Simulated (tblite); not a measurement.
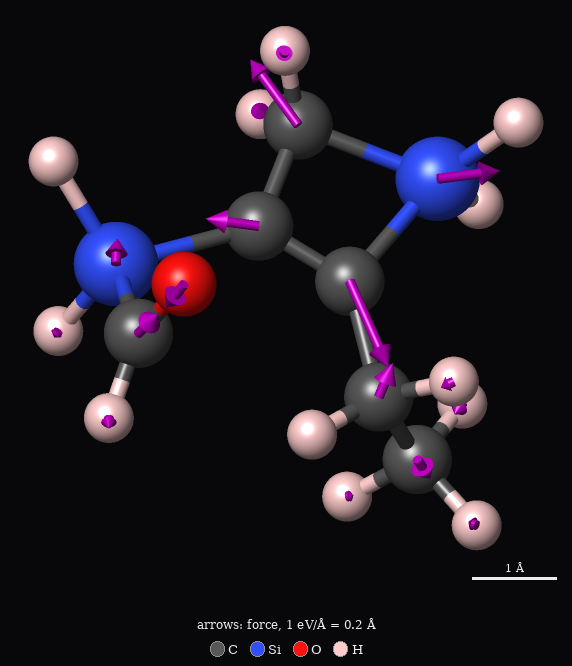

Starting geometry of C6H12OSi2 with the computed forces as purple arrows. Style: ball-and-stick. Shown at a tilt.

These are results of GFN2-xTB geometry optimisation, gas phase (tblite), not measurements. 

Question: Is this structure relaxed? If not, where do the atoms go?

Answer: It isn't relaxed: the largest force vector, on a C atom, is 6.00 eV/Å. The final displacements have little in common with the starting forces (cosine between the two patterns 0.06). The largest move after the best rigid fit is that of the O atom, 1.72 Å. Largest moves by element: O 1.72 Å, H 1.53 Å, C 0.89 Å, Si 0.50 Å. Among the contacts that change: C–Si 1.807 → 1.923 Å, C–Si 1.808 → 1.897 Å, C–Si 1.849 → 1.916 Å, C–C 1.283 → 1.348 Å. Among the angles between lasting bonds that change: C–Si–H 114.3° → 105.5°, Si–C–H 110.1° → 117.5°, Si–C–C 130.1° → 123.3°. Among other motions, torsion angles change about C–Si by about 55°, C–Si by about 50°, C–C by about 20°. The energy falls by 25.1 kcal/mol in 178 geometry steps. The run took 3 s on 1 thread of Arm Neoverse N1 (shared host).
